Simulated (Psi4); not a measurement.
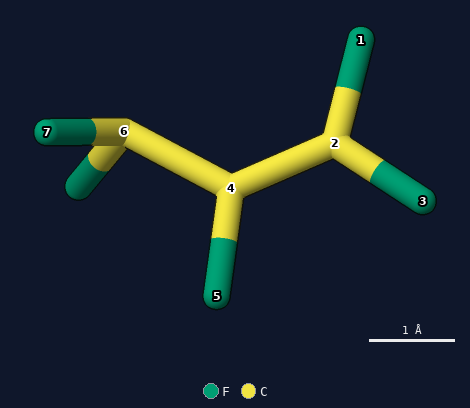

Fig. 1: The structure as given in the input (stick view, seen at a tilt; atoms are numbered from 1 in the order of the input).

## Run report: C$_{3}$F$_{5}$, single-point calculation

The run: single-point calculation of C$_{3}$F$_{5}$, multiplicity 2. Method and program: TPSSh/def2-SVP, UKS, dispersion D3(BJ) (Psi4 1.11).

The input (job.inp)
```
memory 1600 MB

molecule mol {
  0 2
  F
  C 1 R2
  F 2 R3 1 A3
  C 2 R4 1 A4 3 D4
  F 4 R5 2 A5 1 D5
  C 4 R6 2 A6 1 D6
  F 6 R7 4 A7 2 D7
  F 6 R8 7 A8 4 D8

  R2 = 1.300652
  R3 = 1.303319
  A3 = 112.02881
  R4 = 1.326397
  A4 = 125.59299
  D4 = 179.99741
  R5 = 1.330952
  A5 = 119.17521
  D5 = -179.98819
  R6 = 1.496042
  A6 = 127.37511
  D6 = -0.00305
  R7 = 1.335866
  A7 = 110.5039
  D7 = -120.70424
  R8 = 1.335847
  A8 = 107.11166
  D8 = 120.41401
  units angstrom
  symmetry c1
}

set reference uks

energy("tpssh-d3bj/def2-SVP")
```

Run as:
```bash
psi4 -i job.inp -o job.out -n 1
```

Log
```
Psi4 1.11 release

   => Loading Basis Set <=

    Name: DEF2-SVP
    Role: ORBITAL
    Keyword: BASIS

   => TPSSH-D3(BJ): Empirical Dispersion <=

        s6 =       1.000000
        s8 =       2.238200
        a1 =       0.452900
        a2 =       4.655000

         ---------------------------------------------------------
                                   SCF
                              UKS Reference
                        1 Threads,   1525 MiB Core
         ---------------------------------------------------------

  ==> Geometry <==

    Molecular point group: c1
    Full point group: C1

    Geometry (in Angstrom), charge = 0, multiplicity = 2:

       Center              X                  Y                   Z               Mass
    ------------   -----------------  -----------------  -----------------  -----------------
         F           -0.000475365629    -1.200281717161    -1.822858090795    18.998403162730
         C           -0.000475365629    -1.200281717161    -0.522206090795    12.000000000000
         F           -0.000475365629    -2.408452401227    -0.033366634609    18.998403162730
         C           -0.000426609068    -0.121692848417     0.249788113492    12.000000000000
         F           -0.000193798466    -0.270463082269     1.572399390332    18.998403162730
         C           -0.000298661254     1.308735477240    -0.188408708213    12.000000000000
         F            1.075560595568     1.943180296434     0.285452664833    18.998403162730
         F           -1.073657705719     1.944379136495     0.289445566147    18.998403162730

  Running in c1 symmetry.

  Rotational constants: A =      0.11631  B =      0.04424  C =      0.03847 [cm^-1]
  Rotational constants: A =   3486.78102  B =   1326.21598  C =   1153.16542 [MHz]
  Nuclear repulsion =  390.162939540723528

  Charge       = 0
  Multiplicity = 2
  Electrons    = 63
  Nalpha       = 32
  Nbeta        = 31

  ==> Algorithm <==

  SCF Algorithm Type is DF.
  DIIS enabled.
  MOM disabled.
  Fractional occupation disabled.
  Guess Type is SAD.
  Energy threshold   = 1.00e-06
  Density threshold  = 1.00e-06
  Integral threshold = 1.00e-12

  ==> Primary Basis <==

  Basis Set: DEF2-SVP
    Blend: DEF2-SVP
    Number of shells: 48
    Number of basis functions: 112
    Number of Cartesian functions: 120
    Spherical Harmonics?: true
    Max angular momentum: 2

  ==> DFT Potential <==

   => LibXC <=

    Version 7.1.2

   => Composite Functional: TPSSH-D3BJ2B <=

    TPSSh-d3bj2b Hyb-GGA Exchange-Correlation Functional

    Deriv               =              1
    GGA                 =           TRUE
    Meta                =           TRUE

    Exchange Hybrid     =           TRUE
    MP2 Hybrid          =          FALSE

   => Exchange Functionals <=

    0.9000   Tao, Perdew, Staroverov & Scuseria

   => Exact (HF) Exchange <=

    0.1000               HF

   => Correlation Functionals <=

    1.0000   Tao, Perdew, Staroverov & Scuseria

   => LibXC Density Thresholds  <==

    XC_HYB_MGGA_XC_TPSSH:  1.00E-15

   => Molecular Quadrature <=

    Radial Scheme          =       TREUTLER
    Pruning Scheme         =           NONE
    Nuclear Scheme         =       TREUTLER

    Blocking Scheme        =         OCTREE
    BS radius alpha        =              1
    Pruning alpha          =              1
    Radial Points          =             75
    Spherical Points       =            302
    Total Points           =         171390
    Total Blocks           =           1349
    Max Points             =            255
    Max Functions          =            108
    Weights Tolerance      =       1.00E-15

   => Loading Basis Set <=

    Name: (DEF2-SVP AUX)
    Role: JKFIT
    Keyword: DF_BASIS_SCF

  ==> Integral Setup <==

  DFHelper Memory: AOs need 0.057 GiB; user supplied 0.133 GiB.
  SCF_SUBTYPE=INCORE selected. In-core MEM_DF algorithm will be used.
  Using in-core AOs.

  ==> MemDFJK: Density-Fitted J/K Matrices <==

    J tasked:                   Yes
    K tasked:                   Yes
    wK tasked:                   No
    Memory [MiB]:               136
    Algorithm:                 Core
    Schwarz Cutoff:           1E-12
    Mask sparsity (%):       8.8010
    Fitting Condition:        1E-10

   => Auxiliary Basis Set <=

  Basis Set: (DEF2-SVP AUX)
    Blend: DEF2-UNIVERSAL-JKFIT
    Number of shells: 200
    Number of basis functions: 610
    Number of Cartesian functions: 732
    Spherical Harmonics?: true
    Max angular momentum: 4

  Cached 100.0% of DFT collocation blocks in 0.985 [GiB].

  Minimum eigenvalue in the overlap matrix is 1.7445028361E-03.
  Reciprocal condition number of the overlap matrix is 3.8453892192E-04.
    Using symmetric orthogonalization.

  ==> Pre-Iterations <==

  SCF Guess: Superposition of Atomic Densities via on-the-fly atomic UHF (no occupation information).

   -------------------------
    Irrep   Nso     Nmo
   -------------------------
     A        112     112
   -------------------------
    Total     112     112
   -------------------------

  ==> Iterations <==

                           Total Energy        Delta E     RMS |[F,P]|

   @DF-UKS iter SAD:  -612.80973096802882   -6.12810e+02   0.00000e+00
   @DF-UKS iter   1:  -612.83503551732360   -2.53045e-02   4.31262e-03 DIIS/ADIIS
   @DF-UKS iter   2:  -612.79940024644668    3.56353e-02   4.78277e-03 DIIS/ADIIS
   @DF-UKS iter   3:  -612.91562545873990   -1.16225e-01   1.62396e-03 DIIS/ADIIS
   @DF-UKS iter   4:  -612.93221853162993   -1.65931e-02   2.81979e-04 DIIS/ADIIS
   @DF-UKS iter   5:  -612.93252379864691   -3.05267e-04   1.38087e-04 DIIS/ADIIS
   @DF-UKS iter   6:  -612.93261578711326   -9.19885e-05   4.02658e-05 DIIS
   @DF-UKS iter   7:  -612.93262312167622   -7.33456e-06   1.43894e-05 DIIS
   @DF-UKS iter   8:  -612.93262415243021   -1.03075e-06   5.95392e-06 DIIS
   @DF-UKS iter   9:  -612.93262435517011   -2.02740e-07   2.41434e-06 DIIS
   @DF-UKS iter  10:  -612.93262440094884   -4.57787e-08   5.89269e-07 DIIS
  Energy and wave function converged.

  ==> Post-Iterations <==

   Electrons on quadrature grid:
      Nalpha   =   31.9999948382 ; deviation = -5.162e-06
      Nbeta    =   30.9999966711 ; deviation = -3.329e-06
      Ntotal   =   62.9999915093 ; deviation = -8.491e-06

   @Spin Contamination Metric:   2.604046345E-03
   @S^2 Expected:                7.500000000E-01
   @S^2 Observed:                7.526040463E-01
   @S   Expected:                5.000000000E-01
   @S   Observed:                5.000000000E-01

    Orbital Energies [Eh]
    ---------------------

    Alpha Occupied:

       1A    -24.679089     2A    -24.672589     3A    -24.652024
       4A    -24.651918     5A    -24.645453     6A    -10.319258
       7A    -10.316193     8A    -10.239162     9A     -1.284757
      10A     -1.255272    11A     -1.223611    12A     -1.210591
      13A     -1.188447    14A     -0.801152    15A     -0.700417
      16A     -0.633381    17A     -0.594794    18A     -0.587056
      19A     -0.560122    20A     -0.543398    21A     -0.536454
      22A     -0.513666    23A     -0.465610    24A     -0.459000
      25A     -0.450407    26A     -0.445197    27A     -0.430384
      28A     -0.425627    29A     -0.405113    30A     -0.389686
      31A     -0.263732    32A     -0.256252

    Alpha Virtual:

      33A     -0.023934    34A      0.044499    35A      0.111910
      36A      0.160091    37A      0.163628    38A      0.196895
      39A      0.287638    40A      0.366189    41A      0.381201
      42A      0.414402    43A      0.417256    44A      0.434793
      45A      0.460260    46A      0.504817    47A      0.508297
      48A      0.564249    49A      0.570693    50A      0.623792
      51A      0.686330    52A      0.733939    53A      1.059911
      54A      1.069768    55A      1.073095    56A      1.085475
      57A      1.088567    58A      1.102074    59A      1.165559
      60A      1.197075    61A      1.244844    62A      1.303015
      63A      1.314673    64A      1.315885    65A      1.350065
      66A      1.363436    67A      1.384398    68A      1.422671
      69A      1.477779    70A      1.562497    71A      1.597941
      72A      1.639657    73A      1.649851    74A      1.682958
      75A      1.765191    76A      1.808231    77A      1.824024
      78A      1.829685    79A      1.868352    80A      1.936679
      81A      2.034580    82A      2.080067    83A      2.081330
      84A      2.223071    85A      2.237996    86A      2.391319
      87A      2.618868    88A      2.984564    89A      2.993998
      90A      3.006625    91A      3.013239    92A      3.021720
      93A      3.026414    94A      3.034676    95A      3.038603
      96A      3.059912    97A      3.077356    98A      3.104130
      99A      3.156452   100A      3.234141   101A      3.289827
     102A      3.293687   103A      3.327588   104A      3.375150
     105A      3.395403   106A      3.491479   107A      3.645745
     108A      3.719567   109A      3.763335   110A      3.818330
     111A      3.818904   112A      3.977723

    Beta Occupied:

       1A    -24.679071     2A    -24.672699     3A    -24.647969
       4A    -24.647865     5A    -24.644159     6A    -10.319580
       7A    -10.299535     8A    -10.237707     9A     -1.284840
      10A     -1.246960    11A     -1.223283    12A     -1.208104
      13A     -1.181054    14A     -0.797064    15A     -0.687787
      16A     -0.630788    17A     -0.593044    18A     -0.576962
      19A     -0.553982    20A     -0.538537    21A     -0.535768
      22A     -0.481911    23A     -0.462534    24A     -0.457356
      25A     -0.450508    26A     -0.442471    27A     -0.423836
      28A     -0.413426    29A     -0.401684    30A     -0.382376
      31A     -0.262672

    Beta Virtual:

      32A     -0.116655    33A     -0.020753    34A      0.053802
      35A      0.111991    36A      0.179967    37A      0.190706
      38A      0.210706    39A      0.310244    40A      0.370045
      41A      0.396505    42A      0.421951    43A      0.428916
      44A      0.436485    45A      0.471634    46A      0.515016
      47A      0.537818    48A      0.568834    49A      0.573094
      50A      0.633024    51A      0.691604    52A      0.737296
      53A      1.062825    54A      1.070663    55A      1.076638
      56A      1.088404    57A      1.097701    58A      1.103811
      59A      1.170149    60A      1.201193    61A      1.254085
      62A      1.305428    63A      1.319011    64A      1.320383
      65A      1.353647    66A      1.365840    67A      1.391109
      68A      1.428258    69A      1.482049    70A      1.576354
      71A      1.608305    72A      1.653246    73A      1.680873
      74A      1.686910    75A      1.779479    76A      1.816981
      77A      1.828843    78A      1.849729    79A      1.878049
      80A      1.939696    81A      2.052806    82A      2.093465
      83A      2.099683    84A      2.228899    85A      2.251338
      86A      2.394733    87A      2.632849    88A      2.984533
      89A      2.993883    90A      3.008117    91A      3.021671
      92A      3.027971    93A      3.030373    94A      3.036494
      95A      3.046381    96A      3.066315    97A      3.079851
      98A      3.112331    99A      3.158136   100A      3.235793
     101A      3.296142   102A      3.303262   103A      3.340065
     104A      3.379178   105A      3.400106   106A      3.500375
     107A      3.647596   108A      3.730426   109A      3.764926
     110A      3.820261   111A      3.831702   112A      3.979424

    Final Occupation by Irrep:
              A
    DOCC [    31 ]
    SOCC [     1 ]
    NA   [    32 ]
    NB   [    31 ]

  @DF-UKS Final Energy:  -612.93262440094884

   => Energetics <=

    Nuclear Repulsion Energy =            390.1629395407235279
    One-Electron Energy =               -1624.6180083422468670
    Two-Electron Energy =                 683.4978761811165668
    DFT Exchange-Correlation Energy =     -61.9695940908448080
    Empirical Dispersion Energy =          -0.0058376896972846
    VV10 Nonlocal Energy =                  0.0000000000000000
    Total Energy =                       -612.9326244009488391

  UHF NO Occupations:
  HONO-2 :   30  A 1.9998166
  HONO-1 :   31  A 1.9992637
  HONO-0 :   32  A 1.0000000
  LUNO+0 :   33  A 0.0007363
  LUNO+1 :   34  A 0.0001834
  LUNO+2 :   35  A 0.0001586
  LUNO+3 :   36  A 0.0000997

Computation Completed

Properties will be evaluated at   0.000000,   0.000000,   0.000000 [a0]

Properties computed using the SCF density matrix

 Multipole Moments:

 ------------------------------------------------------------------------------------
     Multipole            Electronic (a.u.)      Nuclear  (a.u.)        Total (a.u.)
 ------------------------------------------------------------------------------------

 L = 1.  Multiply by 2.5417464519 to convert [e a0] to [Debye]
 Dipole X            :          0.0002972           -0.0007154           -0.0004182
 Dipole Y            :         -0.2403393           -0.0078885           -0.2482278
 Dipole Z            :         -0.0720546           -0.2745849           -0.3466395
 Magnitude           :                                                    0.4263522

 ------------------------------------------------------------------------------------

	total time  =         34 seconds =       0.57 minutes

    Psi4 run time: 0:00:34.18
```

Summary

```csv
quantity,value
outcome,converged
total energy,−612.932624 hartree
dispersion energy,−0.005838 hartree
basis functions,112
⟨S²⟩,0.753
dipole moment,1.08 D
hardware,"1 thread of AMD EPYC (Zen 3), 128 GiB of memory available, shared host"
wall time,36 s
peak memory,1.3 GiB
```
